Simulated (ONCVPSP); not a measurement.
# Pseudopotential generation, with input and output: Pb

- system: lead (Pb, Z = 82), core [Kr] 4d10 4f14, reference valence 5s2 5p6 5d10 6s2 6p1.5 (an ion of charge +0.5), valence charge 22.
- method: ONCV potential, PBE, scalar-relativistic, made with ONCVPSP 4.0.1

## The input
```
# ATOM AND REFERENCE CONFIGURATION
# atsym  z   nc   nv     iexc    psfile
  Pb 82.00   10    5        4      upf
#
#   n    l    f
    1    0    2.00
    2    0    2.00
    2    1    6.00
    3    0    2.00
    3    1    6.00
    3    2   10.00
    4    0    2.00
    4    1    6.00
    4    2   10.00
    4    3   14.00
    5    0    2.00
    5    1    6.00
    5    2   10.00
    6    0    2.00
    6    1    1.50
#
# PSEUDOPOTENTIAL AND OPTIMIZATION
# lmax
    3
#
#   l,   rc,      ep,       ncon, nbas, qcut
    0    1.20    0.00    4    7   10.10
    1    1.85    0.00    4    7    7.90
    2    2.05    0.00    4    9    6.10
    3    1.75    0.20    4    7    6.30
#
# LOCAL POTENTIAL
# lloc, lpopt,  rc(5),   dvloc0
    4    5    1.00    0.00
#
# VANDERBILT-KLEINMAN-BYLANDER PROJECTORs
# l, nproj, debl
    0    2    2.50
    1    3    3.10
    2    3    3.30
    3    2    2.30
#
# MODEL CORE CHARGE
# icmod, fcfact, rcfact
    3    3.75    1.20
#
# LOG DERIVATIVE ANALYSIS
# epsh1, epsh2, depsh
   -7.00    5.00    0.04
#
# OUTPUT GRID
# rlmax, drl
    6.00    0.01
#
# TEST CONFIGURATIONS
# ncnf
    4
# nvcnf
#   n    l    f
    5
    5    0    2.00
    5    1    6.00
    5    2   10.00
    6    0    2.00
    6    1    2.00
#
    5
    5    0    2.00
    5    1    6.00
    5    2   10.00
    6    0    2.00
    6    1    1.00
#
    5
    5    0    2.00
    5    1    6.00
    5    2   10.00
    6    0    2.00
    6    1    0.00
#
    5
    5    0    2.00
    5    1    6.00
    5    2   10.00
    6    0    1.00
    6    1    0.00
#
```

Hardware: 1 CPU thread, shared host.

Command:
```bash
oncvpsp.x < Pb.dat > Pb.out
```

## The program's output (extracts)
```
ONCVPSP  (Optimized Norm-Conservinng Vanderbilt PSeudopotential)
scalar-relativistic version 4.0.1

#   n    l    f        energy (Ha)
    1    0    2.00    -3.2391689E+03
    2    0    2.00    -5.7946278E+02
    2    1    6.00    -4.9695659E+02
    3    0    2.00    -1.3920329E+02
    3    1    6.00    -1.1555192E+02
    3    2   10.00    -9.1458698E+01
    4    0    2.00    -3.1620573E+01
    4    1    6.00    -2.3871598E+01
    4    2   10.00    -1.4910624E+01
    4    3   14.00    -5.0176691E+00
    5    0    2.00    -5.4317795E+00
    5    1    6.00    -3.2883957E+00
    5    2   10.00    -9.1191141E-01
    6    0    2.00    -5.6864314E-01
    6    1    1.50    -2.3997032E-01

Reference configufation results
  iterations    22
  all-electron total energy (Ha)   -2.08818159D+04

Begin loop to  construct optimized pseudo wave functions
and semi-local pseudopoentials for all angular momenta

Calculating optimized projector #   1

 for l=   0

    Fraction of norm inside rc  0.893087
    Optimizing pswf for qcut=  10.11 a_B^-1,  ecut=  51.08 Ha
    Residual kinetic energy error=  1.57D-05 Ha
 ERROR pspot:  first pseudo wave function has node,          program will stop
 ERROR pspot: try changing psp parameters for this l
```

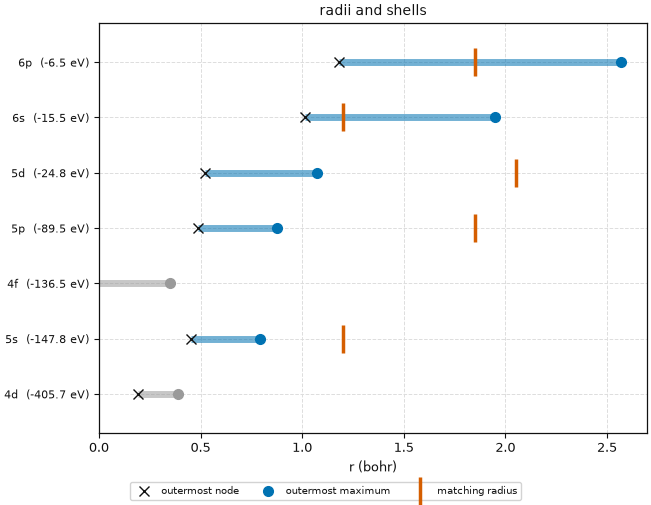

Fig. 1: Outer shells of the all-electron reference atom: each bar runs from the outermost node (or the nucleus) to the outermost maximum of u(r); the tick is the radius chosen for the pseudo-wave. Shells without a tick have no pseudo-wave of their own. Levels, nodes and maxima are from ld1.x, scalar-relativistic.

- Radii against the shells: 5s: 1.20 bohr, outside the maximum; 5p: 1.85 bohr, outside the maximum; 5d: 2.05 bohr, outside the maximum; 6s: 1.20 bohr, between node and maximum; 6p: 1.85 bohr, between node and maximum.

## What the run reported

- outcome: ended with an error

## What went wrong

The generator stopped with the message “ERROR pspot: first pseudo wave function has node, program will stop”. In words: the optimised pseudo-wave of the first projector has a node, so the radial equation cannot be inverted for a potential. It was at work on the s channel when it stopped.

Time and hardware: the ONCVPSP run behind this lasted 0.15 s of wall time on one thread (processor not recorded).
